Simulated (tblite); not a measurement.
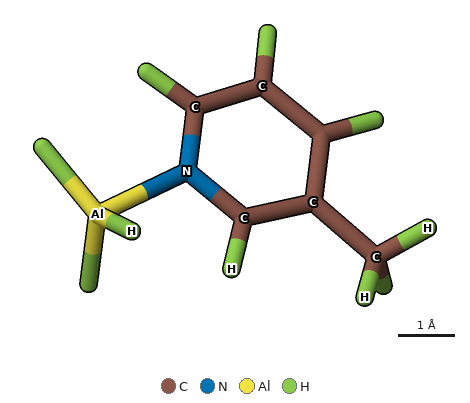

Fig. 1: The structure as given in the input (stick view, seen at a tilt). Sticks mark near contacts.

**Molecular dynamics of C6H10AlN**

The run: molecular dynamics of C6H10AlN, SMILES Cc1ccc[n+]([AlH3-])c1. Method and program: GFN2-xTB Langevin dynamics, gas phase (tblite 0.8.0).

### The input
```
{"job": {"kind": "md", "xc": "GFN2-xTB", "basis": "xTB", "temperature": 400, "steps": 2000, "every": 50}, "charge": 0, "multiplicity": 1}
C     -2.420158    -0.991300    -0.340458
C     -1.227709    -0.114437    -0.140875
C     -1.350637     1.267974    -0.002390
C     -0.220038     2.045389     0.185757
C      1.014708     1.420037     0.230199
N      1.130816     0.109127     0.103496
Al     2.768397    -1.022407     0.175188
C      0.054863    -0.638073    -0.073445
H     -2.120846    -1.965528    -0.716364
H     -3.118707    -0.535547    -1.038672
H     -2.940231    -1.133174     0.606647
H     -2.327416     1.728059    -0.044360
H     -0.293947     3.116064     0.292622
H      1.943117     1.955640     0.367140
H      2.386476    -1.860320     1.457557
H      2.587515    -1.774668    -1.202005
H      3.864709     0.098422     0.293444
H      0.260329    -1.698940    -0.165140
```

The first line tells a small driver script what to run in tblite; the rest is the geometry in Å.

Launched with:
```bash
OMP_NUM_THREADS=1 python <driver script> task.json out
```

### What the program printed
```
t/fs     T/K      E/eV
    0.0   339.3   -597.76321
   25.0   270.1   -597.26212
   50.0   291.4   -597.35948
   75.0   241.7   -597.19833
  100.0   305.0   -597.05117
  125.0   365.9   -597.08938
  150.0   344.7   -597.16503
  175.0   331.1   -597.14085
  200.0   309.7   -596.94736
  225.0   344.4   -596.94516
  250.0   424.5   -597.06610
  275.0   444.0   -596.96428
  300.0   313.2   -596.90195
  325.0   335.3   -597.05859
  350.0   301.0   -596.91489
  375.0   294.4   -597.19811
  400.0   337.2   -597.33549
  425.0   324.6   -597.18615
  450.0   317.2   -596.85259
  475.0   302.9   -596.86986
  500.0   333.8   -597.10279
  525.0   377.4   -596.93517
  550.0   474.7   -597.02831
  575.0   413.9   -597.00630
  600.0   290.5   -596.75373
  625.0   325.4   -596.65177
  650.0   535.9   -597.01583
  675.0   404.4   -596.98126
  700.0   416.7   -596.95953
  725.0   339.3   -596.95073
  750.0   375.4   -597.24342
  775.0   279.5   -597.07501
  800.0   456.3   -597.25044
  825.0   454.7   -597.07582
  850.0   397.8   -596.94382
  875.0   387.7   -596.96658
  900.0   325.3   -596.82269
  925.0   373.5   -596.80386
  950.0   244.2   -596.98593
  975.0   533.3   -597.09281
 1000.0   420.0   -596.97624
```

### Trajectory as extended XYZ (Å, eV, eV/Å), 12 of the 41 frames kept, from step=0 to step=40
```
18
Properties=species:S:1:pos:R:3:forces:R:3 step=0 time_fs=0.0 energy=-597.76321 temperature=339.3
C    -2.4202   -0.9913   -0.3405   -0.0027   0.0041   0.0019
C    -1.2277   -0.1144   -0.1409   -0.0014   0.0028   0.0019
C    -1.3506    1.2680   -0.0024    0.0030   0.0027  -0.0032
C    -0.2200    2.0454    0.1858    0.0049  -0.0008  -0.0020
C     1.0147    1.4200    0.2302    0.0051  -0.0004   0.0010
N     1.1308    0.1091    0.1035    0.0010  -0.0004  -0.0071
Al    2.7684   -1.0224    0.1752   -0.0002  -0.0022   0.0031
C     0.0549   -0.6381   -0.0734   -0.0022   0.0012   0.0027
H    -2.1208   -1.9655   -0.7164   -0.0082   0.0020   0.0044
H    -3.1187   -0.5355   -1.0387   -0.0009  -0.0024  -0.0049
H    -2.9402   -1.1332    0.6066    0.0050  -0.0020   0.0052
H    -2.3274    1.7281   -0.0444   -0.0012  -0.0069  -0.0040
H    -0.2939    3.1161    0.2926   -0.0043  -0.0029   0.0005
H     1.9431    1.9556    0.3671    0.0009   0.0080   0.0043
H     2.3865   -1.8603    1.4576    0.0000  -0.0083  -0.0015
H     2.5875   -1.7747   -1.2020    0.0073   0.0031  -0.0009
H     3.8647    0.0984    0.2934   -0.0071   0.0003   0.0000
H     0.2603   -1.6989   -0.1651    0.0010   0.0022  -0.0015
18
Properties=species:S:1:pos:R:3:forces:R:3 step=4 time_fs=100.0 energy=-597.05117 temperature=305.0
C    -2.5136   -1.1413    0.3990   -0.3901  -0.1519   0.5408
C    -1.2996   -0.2309    0.1591   -1.4876  -1.3379   0.4310
C    -1.4297    1.1179   -0.0048   -1.0114   1.9384  -0.6145
C    -0.2680    1.9195   -0.1606   -1.9027   0.5685   0.3110
C     0.9690    1.3518   -0.0731    0.4331  -1.4798   0.2355
N     1.1052   -0.0027    0.1079   -1.3000   2.0729  -0.1799
Al    2.7211   -1.0891   -0.2151   -0.8892  -0.5929  -1.0405
C    -0.0123   -0.7037    0.2038    1.3521  -0.4269   0.3104
H    -3.2897   -1.0755   -0.3652    0.3758   0.3281  -0.2798
H    -3.0404   -0.8593    1.3235    0.3385   0.3995  -0.1228
H    -2.3774   -2.2272    0.5567    0.8560   0.6183  -0.3905
H    -2.4772    1.5982   -0.0526    1.7731  -0.7148   0.1017
H    -0.4719    3.0064   -0.2619    0.6292  -0.8540  -0.0086
H     1.8822    1.9340   -0.0892   -0.0477  -0.2187  -0.1332
H     2.9304   -2.0034    0.9929    0.0324  -0.2112   0.3510
H     2.0982   -1.9262   -1.6139    0.4040   0.4900   0.7749
H     3.4232    0.2417   -0.3423    0.9334   0.4481  -0.1937
H     0.2185   -1.7174    0.4335   -0.0988  -0.8758  -0.0926
18
Properties=species:S:1:pos:R:3:forces:R:3 step=7 time_fs=175.0 energy=-597.14085 temperature=331.1
C    -2.3835   -1.3762    0.7898   -0.9163  -1.0246  -0.0765
C    -1.3225   -0.4158    0.4203    0.8685  -0.9386   0.4400
C    -1.4870    0.9130    0.1145   -0.8250   0.1602   0.3576
C    -0.3963    1.6744   -0.2191    1.1874   0.0147  -1.3185
C     0.8641    1.0843   -0.3742    0.1295   1.0167   0.2593
N     1.0386   -0.1869    0.0271    1.6500   2.5222  -1.2233
Al    2.7216   -1.1228   -0.4543    0.0860  -0.2819  -0.0771
C     0.0102   -0.8431    0.3928   -1.0210  -3.4109   1.0838
H    -3.2957   -0.8995    1.0359   -0.7640   1.1313   0.8998
H    -2.1912   -2.1354    1.5652    0.5819   0.6689  -0.1821
H    -2.7907   -1.9699   -0.0260    0.7946  -0.2341  -0.7834
H    -2.4458    1.4065    0.1633   -0.1935  -0.1658  -0.0149
H    -0.5878    2.6618   -0.5995    0.2569   0.3297   0.2461
H     1.7459    1.7047   -0.7444   -1.0820  -1.1954   0.5802
H     2.9082   -2.0446    0.8892    0.0097   0.4398  -0.3579
H     2.1904   -1.9768   -1.7051    0.0300   0.1516   0.1985
H     3.6059    0.1787   -0.8553   -0.1192  -0.3694   0.2736
H     0.3063   -1.9072    0.6870   -0.6735   1.1854  -0.3053
18
Properties=species:S:1:pos:R:3:forces:R:3 step=11 time_fs=275.0 energy=-596.96428 temperature=444.0
C    -2.1937   -1.4709    1.1803    1.1437  -1.3828  -0.6638
C    -1.1684   -0.5864    0.5177   -0.2519  -0.3467  -0.1497
C    -1.5721    0.6920    0.1514    1.9299   1.4088  -0.8143
C    -0.5784    1.5689   -0.3583    2.1711  -1.7989   0.9560
C     0.8090    1.1492   -0.4386   -2.2549   0.0756  -0.0541
N     1.0940   -0.1245   -0.1911   -0.2716   0.3993   0.1788
Al    2.7494   -1.0896   -0.4575    1.2205  -0.4937  -0.2398
C     0.1660   -0.9407    0.2826   -0.2251  -1.7500   0.1300
H    -2.3010   -1.1135    2.1782   -0.2252  -0.0520   0.7372
H    -1.9645   -2.5594    1.1478    0.6820   0.7249   0.4481
H    -3.1271   -1.5086    0.6825   -1.0337   0.8545  -0.5324
H    -2.5707    1.0766    0.2452   -0.1753  -0.2150   0.0767
H    -0.6657    2.5964   -0.5360   -0.8745   1.0410  -0.3488
H     1.6195    1.8326   -0.7584   -0.6310  -0.7108   0.2302
H     3.6378   -0.9381    0.8360   -0.3488  -0.1136   0.1778
H     2.2442   -2.6790   -0.7848    0.1048   0.7960   0.0119
H     3.4411   -0.0918   -1.5322   -0.4467  -0.3143  -0.0769
H     0.5222   -2.0461    0.4126   -0.5134   1.8777  -0.0671
18
Properties=species:S:1:pos:R:3:forces:R:3 step=15 time_fs=375.0 energy=-597.19811 temperature=294.4
C    -1.7801   -1.6413    1.4065    1.3859  -1.5252   1.0120
C    -0.8894   -0.7048    0.7217   -1.0896   1.2587  -0.0513
C    -1.2715    0.5552    0.2611    0.3896  -0.3138  -1.3407
C    -0.3598    1.2721   -0.5558   -2.1734   0.3657   0.4811
C     0.9100    0.8185   -0.6691    1.0882  -1.3856   0.2810
N     1.3192   -0.3009   -0.0206   -0.9792   0.4903  -0.7959
Al    3.0034   -1.2548   -0.3579    0.1859  -0.6207   0.0665
C     0.4059   -1.0536    0.5734    2.8489  -0.4328   0.5907
H    -1.5732   -1.5346    2.4885   -0.5624   0.0126  -0.2926
H    -1.4082   -2.6923    1.1815   -0.9554   1.1119   0.0444
H    -2.7853   -1.4398    1.1559   -0.9981  -0.2532  -0.0019
H    -2.3120    0.8463    0.2943    0.1209   0.1709   0.2329
H    -0.7783    2.1348   -1.0997    0.6563  -0.3721   0.3904
H     1.6631    1.2172   -1.3228    0.1709   0.3697   0.0211
H     3.3952   -1.5585    1.0924    0.0435  -0.0910   0.5233
H     2.6816   -2.6642   -1.1126   -0.1112   0.5713  -0.0285
H     3.6865   -0.0185   -0.9649    0.2303   0.2083  -0.4781
H     0.8305   -1.9387    1.0974   -0.2511   0.4349  -0.6546
18
Properties=species:S:1:pos:R:3:forces:R:3 step=18 time_fs=450.0 energy=-596.85259 temperature=317.2
C    -1.7450   -1.5632    1.6859   -0.2065  -0.5440   1.4623
C    -0.8598   -0.8181    0.7819   -0.5530   1.2230   0.2862
C    -1.3813    0.3097    0.0943    1.8681  -1.0409   0.0329
C    -0.4258    1.0588   -0.5300    0.2336   1.4416  -0.8071
C     0.9369    0.7355   -0.4437   -1.4578   3.4622  -2.8596
N     1.3444   -0.2809    0.1640    3.1516  -3.4731   0.9949
Al    3.0937   -1.4719   -0.4255   -0.8061  -0.1060   0.2452
C     0.4979   -1.0769    0.7799   -1.8202   0.3649   0.3320
H    -2.3153   -0.8588    2.3484    0.6955  -0.6673  -0.3669
H    -1.1946   -2.3437    2.2897   -0.5914   1.0128  -0.4920
H    -2.4780   -2.0717    1.1119   -0.8041  -0.6127  -0.4845
H    -2.4025    0.5152   -0.0217   -1.0572   0.1410   0.1846
H    -0.6297    1.9723   -1.1099   -0.3331  -0.5520   0.3562
H     1.5791    1.3998   -1.0896   -0.0220  -0.9838   1.1180
H     3.1236   -2.2710    0.8923    0.0831  -0.1802   0.2770
H     2.7369   -2.3831   -1.6818   -0.0763   0.2797   0.0734
H     3.9401   -0.2327   -0.5766    0.4629   0.5258  -0.2541
H     0.7161   -1.9243    1.3919    1.2330  -0.2908  -0.0984
18
Properties=species:S:1:pos:R:3:forces:R:3 step=22 time_fs=550.0 energy=-597.02831 temperature=474.7
C    -2.0976   -1.2231    1.7659    0.0017  -0.1288  -0.1996
C    -0.9629   -0.5816    1.0083   -2.3230   1.1862  -1.3825
C    -1.3385    0.4579    0.0731    2.4180  -1.8729   1.3531
C    -0.3626    0.9553   -0.7368    1.8115  -0.0401  -0.4966
C     0.9646    0.4723   -0.6418    0.6800  -0.2246   0.6080
N     1.2670   -0.5617    0.1521   -0.6537   0.8474  -0.2565
Al    3.0789   -1.1792   -0.5255    0.7014   0.3248  -0.0685
C     0.3041   -1.0660    0.9251    0.8354  -1.4511  -0.2188
H    -2.8825   -0.4777    2.0069    0.7664  -0.4491   0.3714
H    -1.7075   -1.8220    2.5900   -0.2468   0.5406   0.2788
H    -2.6220   -1.9591    1.1471    0.2110   0.1026  -0.2983
H    -2.3206    0.7222   -0.0722   -1.8883   0.5787   0.0191
H    -0.5813    1.6512   -1.5177   -0.1053   0.4031  -0.1701
H     1.9290    0.8222   -1.1159   -1.4040  -0.0126   0.0093
H     3.7276   -2.3650    0.3537   -0.4956   0.2839  -0.1918
H     2.4097   -1.4785   -1.9695    0.2143  -0.0451   0.2191
H     4.0239    0.2336   -0.4291   -0.6601  -0.5551  -0.0598
H     0.5292   -2.0680    1.3044    0.1371   0.5121   0.4837
18
Properties=species:S:1:pos:R:3:forces:R:3 step=25 time_fs=625.0 energy=-596.65177 temperature=325.4
C    -2.0996   -1.0665    1.8816   -1.6811   0.0773   1.8517
C    -1.0958   -0.5734    0.9426    1.2412  -0.7619  -0.8185
C    -1.3733    0.4196   -0.0207    2.3890  -2.6960   1.1460
C    -0.3675    0.7895   -0.8538    1.8247   2.8579  -0.4159
C     0.9231    0.3561   -0.5862    0.6968  -0.7052   0.5453
N     1.2004   -0.7300    0.1882   -1.9156   1.7573   0.1988
Al    2.9995   -1.1626   -0.3312    0.2291  -0.4710  -0.8832
C     0.2045   -1.1375    0.9805    0.3495  -1.6497  -0.1872
H    -2.2870   -0.1896    2.5718   -0.0846  -0.9451  -0.3530
H    -1.7646   -1.9274    2.5242   -0.1813   0.8815  -0.8153
H    -3.1144   -1.3337    1.4545    1.2801   0.3271   0.1710
H    -2.2990    0.7178   -0.2378   -3.4644   1.1574  -0.2467
H    -0.4601    1.7572   -1.4594   -0.0399  -1.7174   0.4710
H     1.8143    0.9097   -0.8902   -0.2521  -0.4366  -0.4359
H     3.0788   -2.7269   -0.0996   -0.0078   0.2065   0.2127
H     2.8501   -0.8096   -1.9197    0.1989  -0.1004   0.2792
H     3.6645   -0.0823    0.5528    0.2591   0.1857   0.1929
H     0.4939   -2.1079    1.5800   -0.8415   2.0327  -0.9129
18
Properties=species:S:1:pos:R:3:forces:R:3 step=29 time_fs=725.0 energy=-596.95073 temperature=339.3
C    -1.9949   -1.4589    1.8202    2.5650  -1.1131   0.6457
C    -1.0452   -0.7308    0.8899    0.7872  -1.1450   0.7065
C    -1.4357    0.4439    0.2991    1.9755  -0.9919  -1.2476
C    -0.6471    0.9577   -0.7230    0.3476  -0.2304   0.1457
C     0.6358    0.4503   -0.8912    0.4832   1.1090  -1.2995
N     1.0869   -0.5652   -0.1898    0.8469  -0.6633   0.2168
Al    3.1448   -1.2004    0.1616   -0.5134   0.2038   0.4284
C     0.2593   -1.1962    0.6104   -0.5118  -1.1774   1.1508
H    -2.6281   -0.7466    2.3221   -0.0850  -0.1512   0.3011
H    -1.3004   -2.0853    2.5437   -1.6551   1.2799  -0.9983
H    -2.5697   -2.1880    1.2608   -0.1752   0.0620  -0.0289
H    -2.3440    0.7906    0.5850   -2.4438   1.3486   0.3315
H    -1.0520    1.6758   -1.3956    0.0431   0.6611  -0.1257
H     1.3632    0.8874   -1.6472   -0.9816  -0.5610   1.0188
H     3.0890   -1.6018    1.8046   -0.1317  -0.1847  -0.8985
H     3.3280   -2.2141   -1.1023   -0.1229   0.2193   0.5500
H     3.8065    0.2155    0.1082   -0.0025   0.0389  -0.2745
H     0.6584   -2.1466    1.0985   -0.4255   1.2956  -0.6222
18
Properties=species:S:1:pos:R:3:forces:R:3 step=33 time_fs=825.0 energy=-597.07582 temperature=454.7
C    -1.9580   -1.6272    1.4705    0.6355   0.6666   0.8067
C    -0.9770   -0.7198    0.7953   -0.4618  -0.4552  -0.5609
C    -1.3767    0.3134   -0.0432    0.3360   0.5026   0.5778
C    -0.4023    0.9995   -0.7634   -0.8220   0.5481  -0.0414
C     0.9036    0.6595   -0.6074    2.4698  -0.0678  -0.5687
N     1.2798   -0.4072    0.1255    0.2931   0.5183  -0.2838
Al    3.0423   -1.4740   -0.0028    0.5831   0.3265   0.4907
C     0.3658   -1.0759    0.7971    0.4184  -0.7704   0.6332
H    -2.9487   -1.3914    1.1690   -0.9017   0.4580   0.0073
H    -1.8455   -1.4758    2.5797   -0.1895  -0.7488  -1.0508
H    -1.7827   -2.6207    1.0782    0.2516  -0.3427   0.6760
H    -2.3691    0.7436   -0.0016   -0.1189  -0.5044  -0.2444
H    -0.7156    1.8026   -1.4180    0.2015   0.0277   0.0903
H     1.7734    1.2508   -1.0954   -1.4842  -1.1458   0.7206
H     4.0201   -0.6540    1.2118   -0.7015  -0.4748  -0.8439
H     2.4088   -2.8881    0.4539    0.2300   0.1962  -0.1738
H     3.5397   -1.3809   -1.5743   -0.3336   0.1087   0.6298
H     0.7355   -1.9593    1.4119   -0.4059   1.1571  -0.8646
18
Properties=species:S:1:pos:R:3:forces:R:3 step=36 time_fs=900.0 energy=-596.82269 temperature=325.3
C    -2.0515   -1.3897    1.5837   -0.0154  -0.5532   2.9161
C    -0.9790   -0.7526    0.8067    1.1507  -1.4276   0.1439
C    -1.2417    0.2879   -0.0332    2.9949   1.2550  -1.3874
C    -0.1837    0.9586   -0.7593    0.7314  -2.1920   1.0617
C     1.1029    0.4967   -0.4420   -0.7024  -0.8062   0.8458
N     1.3425   -0.5531    0.4130   -0.7576   1.3583  -1.5300
Al    2.8447   -1.6196   -0.1251   -0.5065  -1.4844  -0.3906
C     0.3486   -1.2570    0.9028    0.2969  -0.1636   0.8060
H    -2.7786   -2.0139    1.0974   -0.1369   0.1114  -0.6691
H    -2.5910   -0.6062    2.1781    0.2428  -0.6051  -0.6059
H    -1.5857   -2.0794    2.3737   -0.4937   0.8691  -0.9960
H    -2.2009    0.6350   -0.1352   -2.0696   0.6573  -0.2822
H    -0.2480    1.5928   -1.6354   -0.5512   0.1759   0.6014
H     2.0219    0.8943   -0.8496   -0.1171   0.1574  -0.0594
H     3.7679   -0.5665   -0.6528    0.7580   0.6160  -0.0632
H     2.8961   -2.5651    1.1162    0.3508   0.1503   0.3424
H     2.1393   -2.5029   -1.2846    0.0583   0.2907   0.0669
H     0.7643   -2.2009    1.4501   -1.2335   1.5907  -0.8003
18
Properties=species:S:1:pos:R:3:forces:R:3 step=40 time_fs=1000.0 energy=-596.97624 temperature=420.0
C    -1.9806   -1.5690    1.3948   -1.3560  -0.2830   1.1345
C    -0.9576   -0.7386    0.7336    0.9140  -1.7292   0.0889
C    -1.1366    0.4591    0.1345    0.7027   1.2712  -1.5950
C    -0.0523    1.0689   -0.5807   -1.3703  -2.4260   2.5269
C     1.1787    0.5110   -0.4578    0.6403   0.4622  -0.3960
N     1.3567   -0.6314    0.1793    1.2044  -0.5354  -0.9144
Al    2.6980   -2.1745   -0.3245    0.2800   1.3549   1.6740
C     0.3451   -1.2916    0.6445   -0.1947  -0.4290   1.6282
H    -2.7362   -2.0476    0.7406    0.9931  -0.1056  -0.1909
H    -2.6946   -1.0185    2.0494    0.8805   0.1454  -0.0753
H    -1.4253   -2.3006    2.0105   -0.7334   0.1043  -0.3728
H    -2.1078    0.9137    0.1157   -0.2081   0.2247   0.0100
H    -0.2144    1.9390   -1.0550   -0.4351   2.6861  -1.5333
H     2.0598    1.0102   -0.8583   -0.0975  -0.3186   0.0361
H     3.3078   -1.4706   -1.5454    0.2901   0.1102  -0.2525
H     3.2589   -2.1472    1.2468    0.0129  -0.0924  -0.7142
H     1.7786   -3.3050   -0.5472   -0.7234  -1.0924  -0.4450
H     0.7048   -2.2094    1.1870   -0.7995   0.6524  -0.6091
```

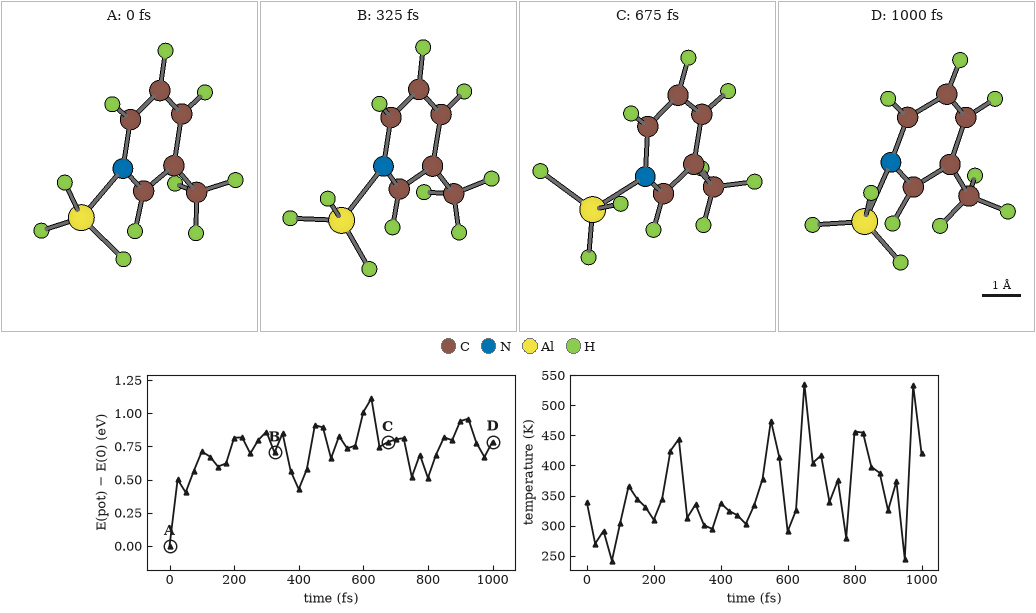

Fig. 2: Frames of the molecular dynamics (ball-and-stick, seen at a tilt) above the curves, on which the letters mark them. The trajectory kept here has 41 frames over 1000 fs. The temperature starts at 339 K, ranges from 242 to 536 K and averages 389 K over the second half. The potential energy ends 0.787 eV above its first value. After an unweighted best fit of the last frame on the first, the root-mean-square displacement is 1.30 Å, and H17 has moved furthest (2.91 Å).

### Results in brief

```json
{"quantity": "outcome", "value": "finished"}
{"quantity": "mean temperature over the second half", "value": "389 K"}
{"quantity": "trajectory", "value": "41 frames kept, 1000 fs"}
{"quantity": "hardware", "value": "1 CPU thread, shared host"}
{"quantity": "wall time", "value": "15 s"}
{"quantity": "peak memory", "value": "0.18 GiB"}
```

Hardware: one thread of Intel Xeon Platinum 8488C. The machine was shared with other jobs.
